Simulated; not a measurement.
SiH2: geometry relaxation

- system: SiH2
- method: B3LYP/def2-SVP, RKS

Figures and captions count atoms from 1; the log counts them from 0 in places.

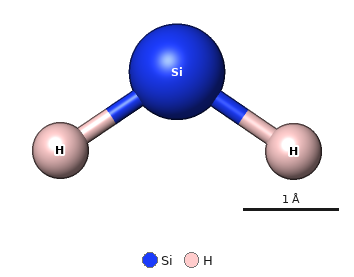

The starting structure (ball-and-stick view, seen on its broad side).

**The input**
```yaml
crystal:
  periodic: [false, false, false]
  atoms:
    - {symbol: Si, position_ang: [-0.683300, 0.591600, -0.875300]}
    - {symbol: H, position_ang: [0.261300, 1.214200, -1.839100]}
    - {symbol: H, position_ang: [-1.490500, 1.618700, -0.166800]}
basis:
  gaussian: {orbitals: def2-SVP}
hamiltonian: {xc: {name: B3LYP}}
relax: {}
```

Hardware: 1 thread of Arm Neoverse V2, 112 GiB of memory available, shared host.

Command:
```bash
dft run run.yaml --threads 1 --pin off --max-ram 3480MiB --events-out events.jsonl --progress --plain --runs-dir runs
```

**What the program printed**
```
The last accepted step is kept in runs//last_step.txt (removed where the run ends without a failure and the disk answers)
Functional definition: B3LYP
  name "B3LYP"
  parameter a0 = 0.2
  parameter ax = 0.72
  parameter ac = 0.81
  exchange = (1 - a0 - ax)*slater_x + ax*b88_x + a0*exact_x
  correlation = (1 - ac)*vwn_rpa_c + ac*lyp_c
281 factors; integrals over basis functions are off by at most 1.4e-4 eV
mean field evaluation 1: about -7905.4133 eV, gradient 7.7e0 eV
mean field evaluation 2: about -7905.6492 eV, gradient 2.1e0 eV
mean field evaluation 4: about -7905.6692 eV, gradient 2.4e-1 eV
mean field evaluation 8: about -7905.6694 eV, gradient 6.6e-4 eV
mean field -7905.66940354 eV, -290.5279919249 hartree, gradient 4.8e-5 eV, S^2 0.000000; 0 other end points of the search recorded, 0 dependent functions left out
the calculation of the forces begins
reference -7905.66958500 eV, -290.5279985933 hartree; 8, 8 occupied and 20, 20 virtual orbitals, 281 factors
relax step   1: F+E_penalty+E_count = -7905.66940354 eV  Δ(F+E_penalty+E_count) = +0.000e0 eV  max|allowed force component| = 2.370e0 eV/Å  Δτ_max = 0.0000 Å  (21 SCF iters, accepted)
these checks for a lower state are left out or cut short: starts, cluster_reference, orbital_swaps, neighbouring_geometries, increment
281 factors; integrals over basis functions are off by at most 1.8e-4 eV
mean field evaluation 16: about -7905.9345 eV, gradient 1.0e-4 eV
mean field -7905.93446913 eV, -290.5377329057 hartree, gradient 4.2e-6 eV, S^2 0.000000; 0 other end points of the search recorded, 0 dependent functions left out
the calculation of the forces begins
reference -7905.93464851 eV, -290.5377394977 hartree; 8, 8 occupied and 20, 20 virtual orbitals, 281 factors
relax step   2: F+E_penalty+E_count = -7905.93446913 eV  Δ(F+E_penalty+E_count) = -2.651e-1 eV  max|allowed force component| = 7.253e-1 eV/Å  Δτ_max = 0.1971 Å  (23 SCF iters, accepted)
these checks for a lower state are left out or cut short: starts, cluster_reference, orbital_swaps, neighbouring_geometries, increment
281 factors; integrals over basis functions are off by at most 1.6e-4 eV
mean field -7905.95400628 eV, -290.5384508825 hartree, gradient 1.2e-5 eV, S^2 0.000000; 0 other end points of the search recorded, 0 dependent functions left out
the calculation of the forces begins
reference -7905.95418508 eV, -290.5384574536 hartree; 8, 8 occupied and 20, 20 virtual orbitals, 281 factors
relax step   3: F+E_penalty+E_count = -7905.95400628 eV  Δ(F+E_penalty+E_count) = -1.954e-2 eV  max|allowed force component| = 7.869e-2 eV/Å  Δτ_max = 0.0305 Å  (19 SCF iters, accepted)
these checks for a lower state are left out or cut short: starts, cluster_reference, orbital_swaps, neighbouring_geometries, increment
281 factors; integrals over basis functions are off by at most 1.6e-4 eV
mean field evaluation 32: about -7905.9564 eV, gradient 5.7e-6 eV
mean field -7905.95635213 eV, -290.5385370910 hartree, gradient 5.7e-6 eV, S^2 0.000000; 0 other end points of the search recorded, 0 dependent functions left out
the calculation of the forces begins
reference -7905.95653140 eV, -290.5385436790 hartree; 8, 8 occupied and 20, 20 virtual orbitals, 281 factors
relax step   4: F+E_penalty+E_count = -7905.95635213 eV  Δ(F+E_penalty+E_count) = -2.346e-3 eV  max|allowed force component| = 1.512e-2 eV/Å  Δτ_max = 0.0214 Å  (20 SCF iters, accepted)
these checks for a lower state are left out or cut short: starts, cluster_reference, orbital_swaps, neighbouring_geometries, increment
281 factors; integrals over basis functions are off by at most 1.6e-4 eV
mean field -7905.95638387 eV, -290.5385382576 hartree, gradient 7.4e-6 eV, S^2 0.000000; 0 other end points of the search recorded, 0 dependent functions left out
the calculation of the forces begins
reference -7905.95656306 eV, -290.5385448427 hartree; 8, 8 occupied and 20, 20 virtual orbitals, 281 factors
relax step   5: F+E_penalty+E_count = -7905.95638387 eV  Δ(F+E_penalty+E_count) = -3.174e-5 eV  max|allowed force component| = 6.799e-4 eV/Å  Δτ_max = 0.0020 Å  (16 SCF iters, accepted)
```

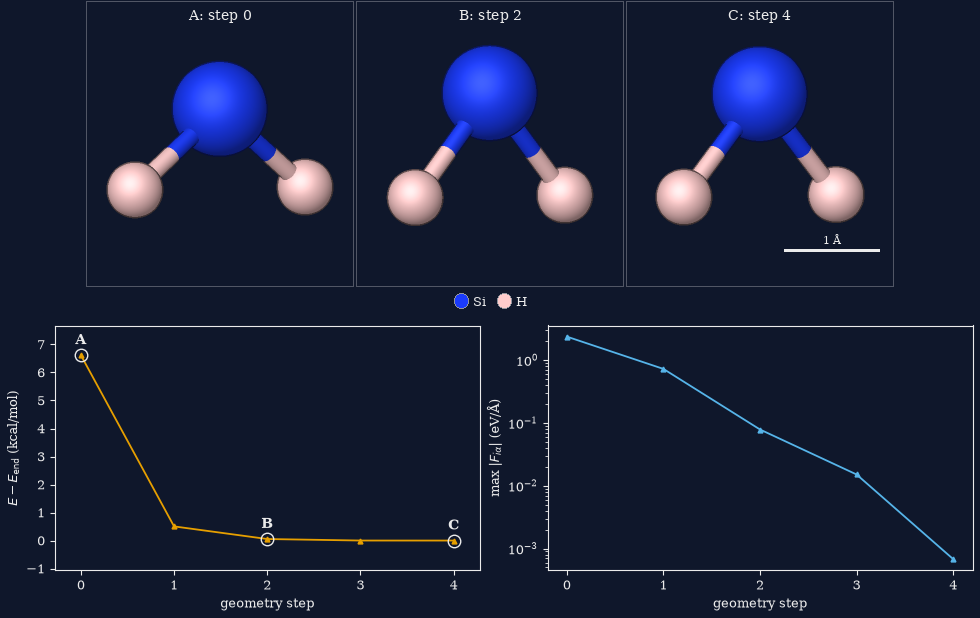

Frames of the relaxation (ball-and-stick view, seen at a tilt) above the curves, on which the letters mark them (the first geometry is step 0 here and step 1 in the log).

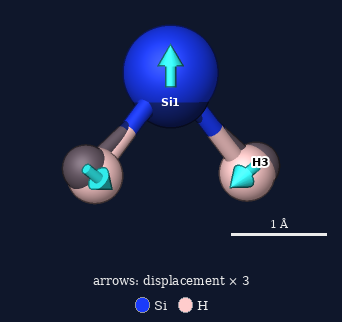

Start (faint) and end (solid) with the displacements as teal arrows, magnified 3 times (ball-and-stick view, seen at a tilt). The two geometries are laid on each other by the best rigid fit. Over 4 geometry steps the energy falls by 6.62 kcal/mol. Largest force component: 2.4 eV/Å at the start, 0.00068 eV/Å at the end. The largest moves after the best rigid fit, 0.16 Å, are those of Si1, H2 and H3. By element the largest moves are Si 0.16 Å, H 0.15 Å. Among the contacts that change: Si1–H2 1.486 → 1.534 Å. Among the angles that change: H2–Si1–H3 111.4° → 91.4°. (Atoms are counted from 1 in the order of the input.)

```
281 factors; integrals over basis functions are off by at most 1.6e-4 eV
mean field -7905.95638387 eV, -290.5385382576 hartree, gradient 7.4e-6 eV, S^2 0.000000; 1 other end points of the search recorded, 0 dependent functions left out
the calculation of the forces begins
reference -7905.95656306 eV, -290.5385448427 hartree; 8, 8 occupied and 20, 20 virtual orbitals, 281 factors
Total energy: -7905.95656306 eV, -290.5385448427 hartree
Atom 0 at    -0.696046     0.438170    -0.851587 Å, force    -0.000057    -0.000680     0.000106 eV/Å
Atom 1 at     0.175238     1.312239    -1.762715 Å, force     0.000151     0.000312    -0.000170 eV/Å
Atom 2 at    -1.391692     1.674091    -0.266898 Å, force    -0.000093     0.000368     0.000064 eV/Å
Dipole moment:     0.004158     0.049949    -0.007728 e Å
```

**Trajectory as extended XYZ (Å, eV, eV/Å), 5 frames, from step=1 to step=5**
```
3
Properties=species:S:1:pos:R:3:forces:R:3 step=1 energy=-7905.66940
Si   -0.6833    0.5916   -0.8753   -0.1961  -2.3700   0.3655
H     0.2613    1.2142   -1.8391    0.1376   1.1753  -0.2205
H    -1.4905    1.6187   -0.1668    0.0585   1.1948  -0.1450
3
Properties=species:S:1:pos:R:3:forces:R:3 step=2 energy=-7905.93447
Si   -0.6995    0.3974   -0.8453    0.0607   0.7253  -0.1125
H     0.1547    1.3378   -1.7446   -0.0503  -0.3583   0.0754
H    -1.3677    1.6893   -0.2913   -0.0103  -0.3671   0.0372
3
Properties=species:S:1:pos:R:3:forces:R:3 step=3 energy=-7905.95401
Si   -0.6969    0.4274   -0.8499    0.0066   0.0787  -0.0122
H     0.1623    1.3207   -1.7508    0.0626  -0.0546  -0.0568
H    -1.3779    1.6764   -0.2805   -0.0692  -0.0241   0.0690
3
Properties=species:S:1:pos:R:3:forces:R:3 step=4 energy=-7905.95635
Si   -0.6960    0.4384   -0.8516    0.0013   0.0151  -0.0023
H     0.1766    1.3118   -1.7640   -0.0130  -0.0047   0.0130
H    -1.3931    1.6743   -0.2655    0.0118  -0.0104  -0.0107
3
Properties=species:S:1:pos:R:3:forces:R:3 step=5 energy=-7905.95638
Si   -0.6960    0.4382   -0.8516   -0.0001  -0.0007   0.0001
H     0.1752    1.3122   -1.7627    0.0002   0.0003  -0.0002
H    -1.3917    1.6741   -0.2669   -0.0001   0.0004   0.0001
```

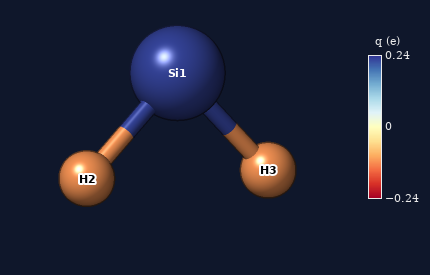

Mulliken charges, as the colour of each atom (ball-and-stick view, seen at a tilt; atoms are numbered from 1 in the order of the input). By element: Si +0.23 and H −0.11 e.

**Results in brief**

```tsv
quantity	value
outcome	converged
total energy	−290.538545 hartree
basis functions	28
largest force	0.001 eV/Å
SCF solution under orbital rotations	stable
dipole moment	0.24 D
wall time	1.7 s
peak memory	0.083 GiB
```
